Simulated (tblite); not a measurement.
Geometry relaxation of C2H9Al2ClO2 (part 4 of 4)

C2H9Al2ClO2; GFN2-xTB geometry optimisation, gas phase (tblite 0.8.0). It belongs to a series of runs on one base structure; here: H on Al replaced by Cl.

Geometry of the input (Å):
```
C  2.0972  -0.1939  -0.1366
O  1.1200  0.1399  -1.1270
Al -0.0510  1.3965  -0.4523
O  -1.5083  0.2543  -0.3350
C  -1.7954  -0.0284  1.0381
Al -0.3298  -1.0149  -0.9987
Cl -0.9561  -1.6791  -3.0097
H  2.6504  -1.0948  -0.4500
H  2.8397  0.6266  -0.0651
H  1.6746  -0.3766  0.8922
H  -0.3405  2.5373  -1.5410
H  0.3890  1.9556  0.9751
H  -2.5070  -0.8803  1.1016
H  -0.9005  -0.2669  1.6611
H  -2.3160  0.8564  1.4820
H  -0.0738  -2.2230  0.0311
```

## Trajectory as extended XYZ, continued
```
16
Properties=species:S:1:pos:R:3:forces:R:3 step=75 energy=-651.97252
C     2.4905   -0.0695   -0.8916    0.0180  -0.0040  -0.0060
O     1.1809   -0.0123   -0.3482   -0.0080   0.0020  -0.0230
Al    0.1883    1.3440    0.3789   -0.0100  -0.0460  -0.0670
O    -1.1458    0.0886    0.3411   -0.0230   0.0040   0.0120
C    -2.5373    0.1477    0.6138   -0.0350  -0.0060   0.0120
Al   -0.1065   -1.3350   -0.2163    0.0140   0.0570  -0.0300
Cl   -0.6562   -2.2971   -1.9156    0.0010   0.0120   0.0040
H     2.5081   -0.7897   -1.7126    0.0420   0.0210  -0.0070
H     2.7806    0.9165   -1.2616   -0.0340  -0.0250   0.0070
H     3.2006   -0.3846   -0.1260    0.0080  -0.0060   0.0060
H    -0.0876    2.4160   -0.7018    0.0020  -0.0020   0.0160
H     0.6363    1.6342    1.8203    0.0020   0.0010   0.0310
H    -3.0642   -0.5516   -0.0397   -0.0220   0.0320   0.0060
H    -2.7289   -0.1273    1.6521    0.0060   0.0040   0.0070
H    -2.9063    1.1616    0.4407    0.0390  -0.0390  -0.0130
H     0.2398   -2.1326    1.0323    0.0030  -0.0050   0.0440
16
Properties=species:S:1:pos:R:3:forces:R:3 step=77 energy=-651.97385
C     2.4924   -0.0630   -0.8937    0.0030  -0.0030  -0.0110
O     1.1842   -0.0257   -0.3450   -0.0290   0.0000  -0.0280
Al    0.1877    1.3306    0.3779   -0.0020  -0.0270  -0.0150
O    -1.1482    0.0758    0.3475    0.0080  -0.0010  -0.0130
C    -2.5403    0.1543    0.6136   -0.0030  -0.0080  -0.0050
Al   -0.1059   -1.3455   -0.2134    0.0180   0.0290   0.0140
Cl   -0.6555   -2.3085   -1.9119   -0.0010   0.0100  -0.0010
H     2.5201   -0.7774   -1.7185    0.0180   0.0010  -0.0240
H     2.7620    0.9290   -1.2613   -0.0010  -0.0110   0.0130
H     3.2111   -0.3730   -0.1344    0.0070   0.0120   0.0240
H    -0.0855    2.4096   -0.6956   -0.0040  -0.0140  -0.0050
H     0.6349    1.6269    1.8196    0.0000  -0.0120   0.0210
H    -3.0749   -0.5386   -0.0390   -0.0240   0.0110  -0.0140
H    -2.7411   -0.1149    1.6514    0.0080   0.0220   0.0160
H    -2.8891    1.1727    0.4300    0.0060  -0.0220   0.0140
H     0.2404   -2.1435    1.0384   -0.0040   0.0140   0.0140
16
Properties=species:S:1:pos:R:3:forces:R:3 step=79 energy=-651.97427
C     2.4925   -0.0608   -0.8935    0.0030  -0.0020  -0.0070
O     1.1831   -0.0307   -0.3467   -0.0070  -0.0050  -0.0210
Al    0.1872    1.3243    0.3767    0.0030   0.0050   0.0170
O    -1.1486    0.0709    0.3471    0.0100  -0.0090  -0.0110
C    -2.5400    0.1563    0.6140    0.0020  -0.0020  -0.0030
Al   -0.1048   -1.3491   -0.2119    0.0040  -0.0140   0.0110
Cl   -0.6557   -2.3086   -1.9125    0.0010   0.0080   0.0020
H     2.5264   -0.7725   -1.7204    0.0120  -0.0060  -0.0160
H     2.7549    0.9335   -1.2593    0.0130   0.0010   0.0120
H     3.2121   -0.3671   -0.1330   -0.0020   0.0130   0.0110
H    -0.0859    2.4027   -0.6962   -0.0060  -0.0100  -0.0140
H     0.6343    1.6271    1.8192   -0.0050  -0.0250   0.0010
H    -3.0806   -0.5326   -0.0377   -0.0150  -0.0060  -0.0100
H    -2.7403   -0.1083    1.6529    0.0000   0.0150   0.0110
H    -2.8820    1.1758    0.4278   -0.0060   0.0040   0.0180
H     0.2397   -2.1519    1.0394   -0.0060   0.0330  -0.0020
16
Properties=species:S:1:pos:R:3:forces:R:3 step=81 energy=-651.97469
C     2.4907   -0.0595   -0.8959    0.0160   0.0060  -0.0060
O     1.1803   -0.0340   -0.3520    0.0150  -0.0040  -0.0050
Al    0.1876    1.3198    0.3782   -0.0010   0.0170   0.0120
O    -1.1482    0.0671    0.3444   -0.0040  -0.0070  -0.0030
C    -2.5390    0.1572    0.6113   -0.0130   0.0120   0.0060
Al   -0.1029   -1.3528   -0.2081   -0.0170  -0.0230  -0.0250
Cl   -0.6547   -2.3124   -1.9085    0.0020   0.0030   0.0060
H     2.5307   -0.7692   -1.7247    0.0050  -0.0020  -0.0020
H     2.7493    0.9368   -1.2585    0.0180   0.0090   0.0010
H     3.2106   -0.3620   -0.1338   -0.0090   0.0050   0.0030
H    -0.0848    2.4016   -0.6921   -0.0040  -0.0130  -0.0100
H     0.6339    1.6189    1.8224   -0.0040  -0.0280  -0.0070
H    -3.0849   -0.5287   -0.0396    0.0030  -0.0060   0.0020
H    -2.7401   -0.1027    1.6515    0.0000  -0.0030   0.0050
H    -2.8765    1.1781    0.4256   -0.0090   0.0160   0.0080
H     0.2402   -2.1492    1.0455    0.0020   0.0200   0.0130
16
Properties=species:S:1:pos:R:3:forces:R:3 step=83 energy=-651.97511
C     2.4901   -0.0579   -0.9006    0.0170   0.0150  -0.0060
O     1.1794   -0.0361   -0.3577    0.0040   0.0020   0.0060
Al    0.1882    1.3165    0.3815   -0.0040  -0.0040  -0.0100
O    -1.1489    0.0644    0.3424   -0.0090   0.0040  -0.0060
C    -2.5397    0.1589    0.6078   -0.0220   0.0170   0.0070
Al   -0.1023   -1.3553   -0.2064   -0.0180   0.0050  -0.0320
Cl   -0.6526   -2.3263   -1.9000   -0.0010  -0.0030  -0.0020
H     2.5336   -0.7662   -1.7307    0.0020   0.0060   0.0070
H     2.7464    0.9401   -1.2595    0.0190   0.0120  -0.0130
H     3.2100   -0.3580   -0.1379   -0.0050  -0.0080   0.0080
H    -0.0819    2.4058   -0.6827   -0.0020  -0.0200  -0.0010
H     0.6338    1.6018    1.8281    0.0000  -0.0190  -0.0020
H    -3.0878   -0.5256   -0.0436    0.0110   0.0060   0.0110
H    -2.7436   -0.0982    1.6480    0.0070  -0.0160   0.0060
H    -2.8737    1.1812    0.4233   -0.0090   0.0130  -0.0060
H     0.2416   -2.1364    1.0537    0.0110  -0.0090   0.0340
16
Properties=species:S:1:pos:R:3:forces:R:3 step=84 energy=-651.97534
C     2.4910   -0.0563   -0.9026    0.0090   0.0160  -0.0050
O     1.1798   -0.0372   -0.3607   -0.0110   0.0050   0.0070
Al    0.1881    1.3142    0.3824   -0.0020  -0.0160  -0.0160
O    -1.1503    0.0630    0.3412   -0.0040   0.0100  -0.0110
C    -2.5409    0.1606    0.6070   -0.0180   0.0150   0.0040
Al   -0.1031   -1.3562   -0.2077   -0.0090   0.0180  -0.0160
Cl   -0.6518   -2.3359   -1.8959   -0.0040  -0.0060  -0.0110
H     2.5364   -0.7638   -1.7334    0.0040   0.0100   0.0100
H     2.7464    0.9426   -1.2595    0.0170   0.0120  -0.0170
H     3.2100   -0.3554   -0.1389    0.0010  -0.0150   0.0080
H    -0.0807    2.4069   -0.6787   -0.0020  -0.0200   0.0020
H     0.6335    1.5920    1.8302    0.0010  -0.0140   0.0000
H    -3.0900   -0.5230   -0.0443    0.0080   0.0080   0.0130
H    -2.7450   -0.0956    1.6473    0.0070  -0.0210   0.0090
H    -2.8729    1.1837    0.4231   -0.0080   0.0130  -0.0110
H     0.2419   -2.1306    1.0563    0.0110  -0.0160   0.0340
16
Properties=species:S:1:pos:R:3:forces:R:3 step=86 energy=-651.97581
C     2.4948   -0.0522   -0.9026   -0.0050   0.0110   0.0020
O     1.1803   -0.0400   -0.3673   -0.0290   0.0110   0.0040
Al    0.1866    1.3083    0.3791    0.0060  -0.0210  -0.0090
O    -1.1542    0.0601    0.3370    0.0130   0.0170  -0.0180
C    -2.5430    0.1649    0.6097   -0.0040   0.0070  -0.0020
Al   -0.1058   -1.3577   -0.2142    0.0110   0.0110   0.0260
Cl   -0.6521   -2.3498   -1.8947   -0.0090  -0.0070  -0.0250
H     2.5474   -0.7579   -1.7344    0.0080   0.0090   0.0140
H     2.7495    0.9484   -1.2561    0.0050   0.0050  -0.0110
H     3.2089   -0.3496   -0.1338    0.0100  -0.0180   0.0000
H    -0.0812    2.4028   -0.6794   -0.0030  -0.0100  -0.0010
H     0.6318    1.5779    1.8286    0.0010  -0.0050  -0.0010
H    -3.0969   -0.5165   -0.0392   -0.0080   0.0020   0.0120
H    -2.7421   -0.0903    1.6512    0.0010  -0.0210   0.0080
H    -2.8717    1.1894    0.4272   -0.0030   0.0120  -0.0100
H     0.2403   -2.1290    1.0546    0.0060  -0.0030   0.0110
16
Properties=species:S:1:pos:R:3:forces:R:3 step=88 energy=-651.97613
C     2.4983   -0.0513   -0.8962   -0.0020   0.0010   0.0050
O     1.1786   -0.0402   -0.3731   -0.0100   0.0080   0.0020
Al    0.1837    1.3072    0.3690    0.0070  -0.0020   0.0040
O    -1.1563    0.0601    0.3312    0.0130   0.0100  -0.0080
C    -2.5426    0.1658    0.6172    0.0020   0.0000  -0.0030
Al   -0.1084   -1.3574   -0.2218    0.0080  -0.0140   0.0220
Cl   -0.6557   -2.3430   -1.9067   -0.0050  -0.0030  -0.0140
H     2.5597   -0.7570   -1.7271    0.0020   0.0030   0.0060
H     2.7573    0.9490   -1.2486   -0.0050  -0.0010   0.0020
H     3.2046   -0.3498   -0.1204    0.0090  -0.0080  -0.0060
H    -0.0859    2.3973   -0.6926   -0.0030  -0.0010  -0.0040
H     0.6286    1.5801    1.8184    0.0010  -0.0030  -0.0040
H    -3.1024   -0.5152   -0.0265   -0.0140  -0.0020   0.0050
H    -2.7309   -0.0916    1.6604   -0.0030  -0.0070  -0.0010
H    -2.8726    1.1905    0.4373    0.0000   0.0040   0.0010
H     0.2365   -2.1356    1.0452    0.0020   0.0140  -0.0060
16
Properties=species:S:1:pos:R:3:forces:R:3 step=90 energy=-651.97622
C     2.4990   -0.0526   -0.8928    0.0010  -0.0010   0.0030
O     1.1773   -0.0389   -0.3749    0.0050   0.0020   0.0030
Al    0.1826    1.3093    0.3642    0.0020   0.0020   0.0010
O    -1.1560    0.0615    0.3289   -0.0010   0.0020  -0.0020
C    -2.5416    0.1643    0.6203    0.0010  -0.0010  -0.0030
Al   -0.1090   -1.3569   -0.2242   -0.0010  -0.0060  -0.0020
Cl   -0.6576   -2.3352   -1.9138   -0.0010   0.0000  -0.0010
H     2.5633   -0.7591   -1.7227   -0.0050   0.0020   0.0000
H     2.7610    0.9469   -1.2452   -0.0030  -0.0010   0.0050
H     3.2024   -0.3528   -0.1149    0.0040   0.0000  -0.0020
H    -0.0882    2.3975   -0.6990   -0.0020  -0.0010  -0.0030
H     0.6271    1.5837    1.8133    0.0030  -0.0010  -0.0010
H    -3.1035   -0.5174   -0.0211   -0.0070   0.0020   0.0010
H    -2.7258   -0.0950    1.6639    0.0010   0.0010  -0.0050
H    -2.8737    1.1889    0.4422   -0.0010  -0.0030   0.0050
H     0.2352   -2.1351    1.0416    0.0040   0.0050   0.0010
```

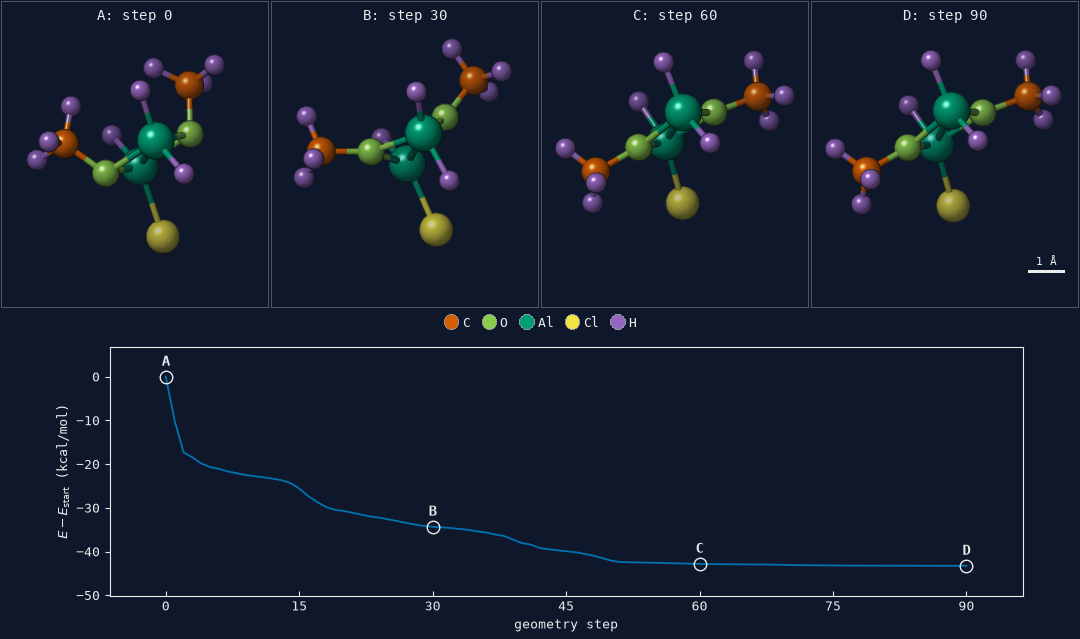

**Figure 1.** Frames of the relaxation (ball-and-stick view, seen at a tilt) above the curves, on which the letters mark them (steps are counted from 0).

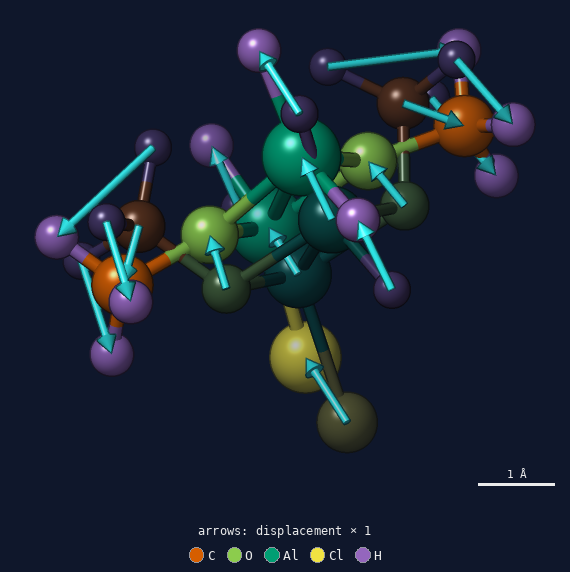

**Figure 2.** Start (faint) and end (solid) with the displacements as teal arrows, at true length (ball-and-stick view, seen at a tilt). The two geometries are laid on each other by the best rigid fit. Over 90 geometry steps the energy falls by 43.3 kcal/mol. Largest force component: 2.9 eV/Å at the start, 0.007 eV/Å at the end. The largest moves after the best rigid fit, 1.84 Å, are those of H10 and H14. Largest moves by element: H 1.84 Å, Cl 1.12 Å, Al 0.94 Å, C 0.87 Å, O 0.78 Å. Among the contacts that change: Al3–Al6 2.488 → 2.746 Å, Al6–Cl7 2.209 → 2.028 Å, Al6–H16 1.608 → 1.525 Å, Al3–H11 1.603 → 1.545 Å. Among the angles that change: C1–O2–Al6 109.9° → 132.1°, C1–O2–Al3 109.8° → 131.3°, Al3–Al6–H16 124.7° → 107.1°. (Atoms are counted from 1 in the order of the input.)

The GFN2-xTB geometry optimisation behind this (16 atoms in its input) took 1.4 s of wall time on one thread of Arm Neoverse N1, with a peak memory of 0.18 GiB. The host was shared with other jobs.
